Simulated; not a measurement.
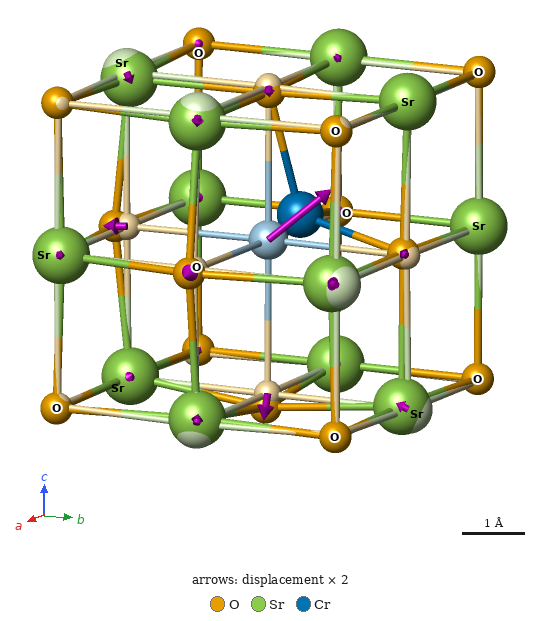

This is a relaxation of a defect cell of composition O$_{32}$Sr$_{31}$Cr (cell charge −1). The starting structure is drawn faded, the final one solid; purple arrows show the displacements, magnified 2 times.

The picture is a ball-and-stick view of the atoms within 5.0 Å of the atom that moves most (axes of the cell of the calculation (origin shifted)), seen from a free direction.

Theory: DFT, PBEsol, PAW, plane waves. Set-up: plane-wave cutoff 420 eV; k-point mesh 1 × 1 × 1; mesh shifted by (0.25, 0.25, 0.25); collinear spin; atoms relaxed in a fixed cell; force threshold 0.03 eV/Å; at most 80 steps.

### Which element moves most?

Chromium: up to 0.67 Å, against 0.23 Å for oxygen.

### What happened in the run?

The largest move is that of the Cr atom, 0.67 Å along [−1 1 1]. By element the largest moves are Cr 0.67 Å, O 0.23 Å, Sr 0.12 Å. The cell doesn't change. Some distances before and after: Cr–O 2.576 → 3.243 Å, Cr–Sr 3.629 → 3.101 Å, Cr–Sr 3.596 → 3.103 Å, Cr–O 2.572 → 2.151 Å. Among the angles between lasting bonds that change: O–Cr–O 90.4° → 108.1°. Over 7 geometry steps the energy falls by 0.863 eV per cell of the calculation. The largest force component goes from 0.79 to 0.011 eV/Å.

Limits of the set-up: the cell is charged, on a uniform background, and energies carry no finite-size correction.

Cost: the PBEsol relaxation behind this (64 atoms in its input) took 10 s on one NVIDIA GB200 GPU, with 8 threads of Arm Neoverse V2. Launch command: `dft run in.yaml --threads 8 --pin off --max-ram 118750MiB --runs-dir r --events-out ev --progress --plain --backend cuda --devices 0, --max-vram 170GiB`. The host was shared, so the time is rough. The program was a development build.
